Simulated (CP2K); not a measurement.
**GeSiN2H8 (SMILES [NH2][GeH2][NH][SiH3]) at PM3**

What is the vertical ionisation energy of GeSiN2H8 at PM3? 

The calculation is run with CP2K 2026.2.

1 further run of the same task is left out (it didn't finish).

### 1 Starting point

GeSiN2H8 has 12 atoms, charge 0, and is taken as a singlet. SMILES: `[NH2][GeH2][NH][SiH3]`. Geometry: a GFN2-xTB relaxation, a rough one for these elements and not checked as a minimum. This is one conformer, not always the lowest.

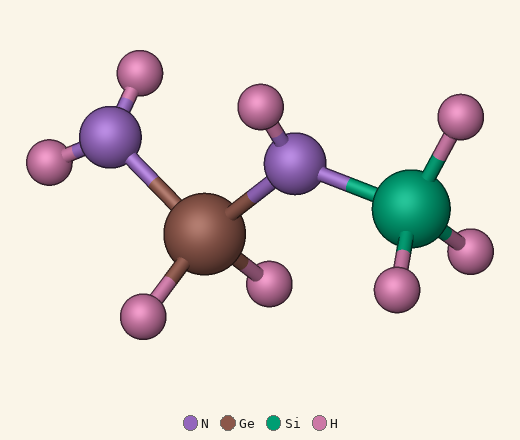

The structure, seen from a chosen angle (nitrogen purple, germanium brown, silicon teal, hydrogen pink).

### 2 The energy at PM3

Input file gas.inp:

```
&global
  project_name gas
  run_type ENERGY
  print_level MEDIUM
&end

&force_eval
  method QS
  &dft
    charge 0
    multiplicity 1
    &qs
      method PM3
      eps_default 1.0E-10
      &se
        &coulomb
          cutoff [angstrom] 50
          rc_range [angstrom] 0
        &end
        &exchange
          cutoff [angstrom] 50
          rc_range [angstrom] 0
        &end
      &end
    &end
    &poisson
      periodic NONE
      poisson_solver ANALYTIC
    &end
    &scf
      scf_guess ATOMIC
      eps_scf 1.0E-06
      max_scf 30
      &ot ON
        minimizer DIIS
        preconditioner FULL_ALL
      &end
      &outer_scf
        eps_scf 1.0E-06
        max_scf 5
      &end
    &end
    &print
      &moments
        periodic F
        reference COM
        max_moment 1
      &end
      &mo_cubes
        nlumo 3
        nhomo -1
        write_cube F
      &end
      &hirshfeld OFF
      &end
    &end
  &end
  &subsys
    &cell
      abc [angstrom] 21.6 21.1 18.8
      periodic NONE
    &end
    &coord
      N     -1.543750     1.798280     0.505210
      Ge    -1.106410     0.141850    -0.084930
      N      0.670810    -0.004880     0.240550
      Si     1.730290    -1.277340    -0.262180
      H     -2.521060     2.050110     0.476310
      H     -1.008890     2.560320     0.111080
      H     -1.958880    -0.812550     0.712550
      H     -1.287030    -0.133070    -1.559510
      H      0.957460     0.478080     1.078170
      H      1.458670    -2.556880     0.410640
      H      3.074600    -0.805040     0.074590
      H      1.534190    -1.438890    -1.702460
    &end
    &topology
      &center_coordinates
      &end
    &end
  &end
&end
```

Command:

```bash
$ OMP_NUM_THREADS=1 cp2k.psmp gas.inp > gas.out
```

The log of the run (excerpt; [...] marks lines left out):

```text
CP2K| version string:                                       CP2K version 2026.2
[...]
 GLOBAL| Method name                                                        CP2K
[...]
 GLOBAL| Run type                                                         ENERGY
[...]
                             - Atoms:                                         12
[...]
                             - Spherical basis functions:                     24
[...]
 Number of electrons:                                                         26
[...]
     1 OT DIIS     0.15E+00    0.0     0.27578764       -17.8202592436 -1.78E+01
[...]
     8 OT DIIS     0.15E+00    0.0     0.00000076       -22.3471706579 -1.36E-10
  *** SCF run converged in     8 steps ***
  Core-core repulsion energy [eV]:                           1410.60243975095750
  Core Hamiltonian energy [eV]:                              -912.97544144591984
  Two-electron integral energy [eV]:                        -2211.44887437084026
  Electronic energy [eV]:                                   -2018.69987863133997
  Total energy [eV]:                                         -608.09743888038247
  Atomic reference energy [eV]:                               608.07439333024536
  Heat of formation [kcal/mol]:                                -0.53144305335764
[...]
 SE_DIPOLE| Moment [Debye]          0.26737042      -0.32442002       0.42372684
 SE_DIPOLE| Derivative [a.u.]       0.00000000       0.00000000       0.00000000
 *** WARNING in qs_scf_post_se.F:140 :: Printing of MO cube files not ***
 *** implemented for Semi-Empirical method.                           ***
 ENERGY| Total FORCE_EVAL ( QS ) energy [hartree]            -22.347170657910802
[...]
```

It took 1.1 s on 1 thread of Intel Xeon 6975P-C (Granite Rapids), shared host; peak memory 0.19 GiB.

### 3 The doublet cation, same level

Input file molecule.inp:

```
&GLOBAL
  PROJECT molecule
  RUN_TYPE ENERGY
  PRINT_LEVEL MEDIUM
&END GLOBAL

&FORCE_EVAL
  METHOD QS
  &DFT
    CHARGE 1
    MULTIPLICITY 2
    UNRESTRICTED_KOHN_SHAM T
    ! Quickstep
    &QS
      METHOD PM3
      EPS_DEFAULT 1.0E-10
      &SE
        &COULOMB
          CUTOFF [angstrom] 50
          RC_RANGE [angstrom] 0
        &END COULOMB
        &EXCHANGE
          CUTOFF [angstrom] 50
          RC_RANGE [angstrom] 0
        &END EXCHANGE
      &END SE
    &END QS
    ! cluster boundary conditions
    &POISSON
      PERIODIC NONE
      POISSON_SOLVER ANALYTIC
    &END POISSON
    ! SCF settings
    &SCF
      SCF_GUESS ATOMIC
      EPS_SCF 1.0E-06
      MAX_SCF 100
      ADDED_MOS 4
      &DIAGONALIZATION
        ALGORITHM STANDARD
      &END DIAGONALIZATION
      &MIXING
        METHOD DIRECT_P_MIXING
        ALPHA 0.4
      &END MIXING
    &END SCF
    ! extra output
    &PRINT
      &MOMENTS
        PERIODIC F
        REFERENCE COM
        MAX_MOMENT 1
      &END MOMENTS
      &MO ON
        ENERGIES T
        OCCUPATION_NUMBERS T
        NDIGITS 6
        &EACH
          QS_SCF 0
        &END EACH
        ADD_LAST NUMERIC
      &END MO
      &HIRSHFELD OFF
      &END HIRSHFELD
    &END PRINT
  &END DFT
  &SUBSYS
    &CELL
      ABC 21.6 21.1 18.8
      PERIODIC NONE
    &END CELL
    &COORD
      N     -1.543750     1.798280     0.505210
      Ge    -1.106410     0.141850    -0.084930
      N      0.670810    -0.004880     0.240550
      Si     1.730290    -1.277340    -0.262180
      H     -2.521060     2.050110     0.476310
      H     -1.008890     2.560320     0.111080
      H     -1.958880    -0.812550     0.712550
      H     -1.287030    -0.133070    -1.559510
      H      0.957460     0.478080     1.078170
      H      1.458670    -2.556880     0.410640
      H      3.074600    -0.805040     0.074590
      H      1.534190    -1.438890    -1.702460
    &END COORD
    &TOPOLOGY
      &CENTER_COORDINATES
      &END CENTER_COORDINATES
    &END TOPOLOGY
  &END SUBSYS
&END FORCE_EVAL
```

Command:

```bash
$ OMP_NUM_THREADS=1 cp2k.psmp -i molecule.inp > molecule.out 2>&1
```

The log of the run (excerpt; [...] marks lines left out):

```text
CP2K| version string:                                       CP2K version 2026.2
[...]
 GLOBAL| Method name                                                        CP2K
[...]
 GLOBAL| Run type                                                         ENERGY
[...]
                             - Atoms:                                         12
[...]
                             - Spherical basis functions:                     24
[...]
 Number of electrons:                                                         13
[...]
     1 P_Mix/Diag. 0.40E+00    0.0     0.41478559       -16.3411068890 -1.63E+01
[...]
    33 DIIS/Diag.  0.16E-06    0.0     0.00000031       -22.0616975231 -8.10E-13
  *** SCF run converged in    33 steps ***
  Core-core repulsion energy [eV]:                           1410.60243975095750
  Core Hamiltonian energy [eV]:                              -882.23693355700050
  Two-electron integral energy [eV]:                        -2257.38965204290525
  Electronic energy [eV]:                                   -2010.93175957845324
  Total energy [eV]:                                         -600.32931982749562
  Atomic reference energy [eV]:                               608.07439333024536
  Heat of formation [kcal/mol]:                               178.60565212262466
[...]
 SE_DIPOLE| Moment [Debye]         -2.87468372       0.50026903      -0.26562914
 SE_DIPOLE| Derivative [a.u.]       0.00000000       0.00000000       0.00000000
 ENERGY| Total FORCE_EVAL ( QS ) energy [hartree]            -22.061697523070023
[...]
```

Run time: 0.99 s. Hardware: 1 thread of Intel Xeon 6975P-C (Granite Rapids), shared host; peak memory 0.19 GiB.

### 4 What came out

Level: PM3.

```
                                          quantity           value
                    singlet GeSiN2H8: total energy    -22.34717 Eh
                   singlet GeSiN2H8: dipole moment          0.60 D
               singlet GeSiN2H8: heat of formation   -0.5 kcal/mol
                      doublet cation: total energy    -22.06170 Eh
doublet cation: HOMO energy (highest over α and β)       -13.60 eV
 doublet cation: LUMO energy (lowest over α and β)        -7.01 eV
                 doublet cation: heat of formation  178.6 kcal/mol
vertical ionisation energy (to the doublet cation)        7.768 eV
```

The vertical ionisation energy comes to 7.77 eV (750 kJ/mol).
